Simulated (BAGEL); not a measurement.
# C4H2Li2 ((LiCCH)2 ring): HF/def2-SVPD (density fitting with qzvpp-jkfit)

Aim: the electronic atomisation energy of C4H2Li2 ((LiCCH)2 ring) at HF/def2-SVPD (density fitting with qzvpp-jkfit), from 4 runs. 

The calculation is run with BAGEL 1.2.2.

12 further runs of the same task are left out: 12 set aside as unsound or not needed.

## 1. The structure to begin with

C4H2Li2 has 8 atoms, charge 0, and is taken as a singlet. The shape comes from GFN2-xTB, which is rough for such elements, and wasn't checked as a minimum.

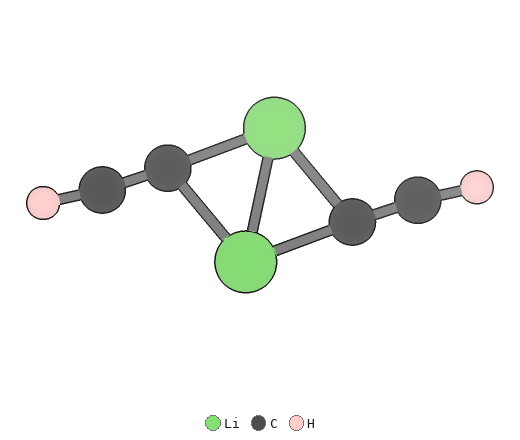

The structure, seen from a chosen angle (lithium green, carbon dark grey, hydrogen pink).

## 2. A single-point energy at HF/def2-SVPD (density fitting with qzvpp-jkfit)

Contents of input.json:

```json
{ "bagel" : [

{
  "title" : "molecule",
  "basis" : "def2-svpd.json",
  "df_basis" : "qzvpp-jkfit",
  "angstrom" : true,
  "geometry" : [
    { "atom" : "Li", "xyz" : [    0.559100,    0.366900,   -1.018760 ] },
    { "atom" : "C", "xyz" : [    1.266240,    0.455480,    1.005590 ] },
    { "atom" : "C", "xyz" : [    2.382530,    0.925910,    1.043930 ] },
    { "atom" : "Li", "xyz" : [   -0.568960,   -0.343170,    1.019480 ] },
    { "atom" : "C", "xyz" : [   -1.272820,   -0.440190,   -1.007110 ] },
    { "atom" : "C", "xyz" : [   -2.378110,   -0.936180,   -1.043430 ] },
    { "atom" : "H", "xyz" : [    3.354530,    1.326520,    1.188390 ] },
    { "atom" : "H", "xyz" : [   -3.342510,   -1.355260,   -1.188090 ] }
  ]
},
{ "title" : "hf", "charge" : 0 },
{ "title" : "print", "file" : "orbitals.molden", "orbitals" : true }

]}
```

The basis set def2-SVPD is read from a file made from the Basis Set Exchange's data (not shown).

On the command line:

```
BAGEL_NUM_THREADS=1 BAGEL input.json > input.out
```

Standard output:

```text
* using 1 threads per process

  ===============================================================
  ===============================================================

  *** Geometry ***

  { "atom" : "Li", "xyz" : [      1.056546,      0.693341,     -1.925177 ] },
  { "atom" : "C", "xyz" : [      2.392847,      0.860732,      1.900290 ] },
  { "atom" : "C", "xyz" : [      4.502329,      1.749716,      1.972742 ] },
  { "atom" : "Li", "xyz" : [     -1.075179,     -0.648497,      1.926538 ] },
  { "atom" : "C", "xyz" : [     -2.405281,     -0.831839,     -1.903162 ] },
  { "atom" : "C", "xyz" : [     -4.493977,     -1.769124,     -1.971797 ] },
  { "atom" : "H", "xyz" : [      6.339143,      2.506759,      2.245732 ] },
  { "atom" : "H", "xyz" : [     -6.316428,     -2.561070,     -2.245165 ] },

  Number of auxiliary basis functions:      438

  Since a DF basis is specified, we compute 2- and 3-index integrals:
    o Being stored without compression. Storage requirement is 0.050 GB

  Number of basis functions:      120
  Number of electrons      :       32

    * METHOD: MOLECULE                             0.21

  *** RHF ***

  === Nuclear Repulsion ===
    94.8537753966

      * DIIS with orbital gradients will be used.

  === RHF iteration (def2-svpd.json) ===
      0       -167.07139737          0.01872486           0.07
      1       -167.26570367          0.01223397           0.07
      2       -167.34949812          0.00198837           0.08
      3       -167.35220233          0.00088100           0.08
      4       -167.35280109          0.00008905           0.08
      5       -167.35281497          0.00002949           0.08
      6       -167.35281674          0.00001216           0.08
      7       -167.35281712          0.00000574           0.08
      8       -167.35281721          0.00000200           0.08
      9       -167.35281722          0.00000081           0.08
     10       -167.35281722          0.00000042           0.08
     11       -167.35281722          0.00000009           0.08
     12       -167.35281722          0.00000004           0.08
     13       -167.35281722          0.00000001           0.08
     14       -167.35281722          0.00000001           0.08
    * SCF iteration converged.

    * Permanent dipole moment:
           (   -0.000258,    -0.002935,    -0.002634) a.u.

    * METHOD: HF                                   1.30

    * METHOD: PRINT                                0.02

  ===============================================================
```

Run time: 1.7 s. Hardware: 1 thread of Arm Neoverse V2, shared host; peak memory 0.14 GiB.

## 3. The C atom

Contents of calc.json:

```json
{ "bagel" : [

{
  "title" : "molecule",
  "basis" : "def2-svpd.json",
  "df_basis" : "qzvpp-jkfit",
  "angstrom" : true,
  "geometry" : [
    { "atom" : "C", "xyz" : [    0.000000,    0.000000,    0.000000 ] }
  ]
},
{ "title" : "uhf", "charge" : 0, "nopen" : 2 },
{ "title" : "print", "file" : "orbitals.molden", "orbitals" : true }

]}
```

The basis set def2-SVPD is read from a file made from the Basis Set Exchange's data (not shown).

On the command line:

```
BAGEL_NUM_THREADS=1 BAGEL calc.json > calc.out
```

Standard output:

```text
* using 1 threads per process

  ===============================================================
  ===============================================================

  *** Geometry ***

  { "atom" : "C", "xyz" : [      0.000000,      0.000000,      0.000000 ] },

  Number of auxiliary basis functions:       75

  Since a DF basis is specified, we compute 2- and 3-index integrals:
    o Being stored without compression. Storage requirement is 0.000 GB

  Number of basis functions:       20
  Number of electrons      :        6

    * METHOD: MOLECULE                             0.01

  *** Open-shell HF ***

  === Nuclear Repulsion ===
     0.0000000000

      * DIIS with orbital gradients will be used.

  === UHF iteration (def2-svpd.json) ===
      0        -37.62529194          0.01364202           0.00
      1        -37.64297078          0.00539673           0.00
      2        -37.64556314          0.00232432           0.00
      3        -37.64624026          0.00013509           0.00
      4        -37.64625248          0.00002641           0.00
      5        -37.64625330          0.00000531           0.00
      6        -37.64625335          0.00000033           0.00
      7        -37.64625335          0.00000002           0.00
      8        -37.64625335          0.00000001           0.00
    * SCF iteration converged.

    * S^2 (UHF) is 2.0102

    * Permanent dipole moment:
           (   -0.000000,     0.000000,    -0.000000) a.u.

    * METHOD: UHF                                  0.02

    * METHOD: PRINT                                0.00

  ===============================================================
```

Run time: 0.2 s. Hardware: 1 thread of Arm Neoverse V2, shared host.

## 4. The H atom, same level

Contents of hf.json:

```json
{ "bagel": [

{
  "title": "molecule",
  "basis": "def2-svpd.json",
  "df_basis": "qzvpp-jkfit",
  "angstrom": true,
  "geometry": [
    { "atom": "H", "xyz": [       0.000000,       0.000000,       0.000000 ] }
  ]
},

{
  "title": "uhf",
  "nopen": 1
},

{
  "title": "print",
  "file": "orbitals.molden",
  "orbitals": true
}

]}
```

The basis set def2-SVPD is read from a file made from the Basis Set Exchange's data (not shown).

Run the same way, it converges to -0.49928 Eh (log not shown).

## 5. The Li atom at the same level

Contents of hf.json:

```json
{ "bagel": [

{
  "title": "molecule",
  "basis": "def2-svpd.json",
  "df_basis": "qzvpp-jkfit",
  "angstrom": "true",
  "geometry": [
    { "atom": "Li", "xyz": [    0.000000,    0.000000,    0.000000 ] }
  ]
},
{ "title": "uhf", "charge": 0, "nopen": 1 },
{ "title": "print", "file": "orbitals.molden", "orbitals": "true" }

]}
```

The basis set def2-SVPD is read from a file made from the Basis Set Exchange's data (not shown).

On the command line:

```
BAGEL_NUM_THREADS=1 BAGEL hf.json > hf.out
```

Standard output:

```text
* using 1 threads per process

  ===============================================================
  ===============================================================

  *** Geometry ***

  { "atom" : "Li", "xyz" : [      0.000000,      0.000000,      0.000000 ] },

  Number of auxiliary basis functions:       51

  Since a DF basis is specified, we compute 2- and 3-index integrals:
    o Being stored without compression. Storage requirement is 0.000 GB

  Number of basis functions:       12
  Number of electrons      :        3

    * METHOD: MOLECULE                             0.01

  *** Open-shell HF ***

  === Nuclear Repulsion ===
     0.0000000000

      * DIIS with orbital gradients will be used.

  === UHF iteration (def2-svpd.json) ===
      0         -7.41700598          0.00383335           0.00
      1         -7.42303175          0.00195311           0.00
      2         -7.42455959          0.00098074           0.00
      3         -7.42506828          0.00000306           0.00
      4         -7.42506828          0.00000112           0.00
      5         -7.42506828          0.00000006           0.00
      6         -7.42506828          0.00000004           0.00
      7         -7.42506828          0.00000000           0.00
    * SCF iteration converged.

    * S^2 (UHF) is 0.7500

    * Permanent dipole moment:
           (    0.000000,     0.000000,     0.000000) a.u.

    * METHOD: UHF                                  0.01

    * METHOD: PRINT                                0.00

  ===============================================================
```

Wall time 0.18 s (1 thread of Arm Neoverse V2, shared host).

## 6. Summary of results

At HF/def2-SVPD (density fitting with qzvpp-jkfit):

| quantity | value |
| --- | --- |
| molecule: total energy | -167.35282 Eh |
| molecule: dipole moment | 0.01 D |
| molecule: HOMO energy | -9.88 eV |
| molecule: LUMO energy | 0.67 eV |
| molecule: HOMO–LUMO gap | 10.55 eV |
| C atom: total energy | -37.64625 Eh |
| C atom: dipole moment | 0.00 D |
| C atom: ⟨S²⟩ | 2.010 |
| H atom: total energy | -0.49928 Eh |
| H atom: dipole moment | 0.00 D |
| H atom: ⟨S²⟩ | 0.750 |
| Li atom: total energy | -7.42507 Eh |
| Li atom: dipole moment | 0.00 D |
| Li atom: ⟨S²⟩ | 0.750 |
| electronic atomisation energy | 25.010 eV |

Taking the molecule apart into free atoms costs 25.01 eV (2413 kJ/mol), before zero-point energy and without spin-orbit coupling. Hartree–Fock lacks the correlation of the bonding pairs, which as a rule makes this value much too low; in minimal bases other errors can mask that.
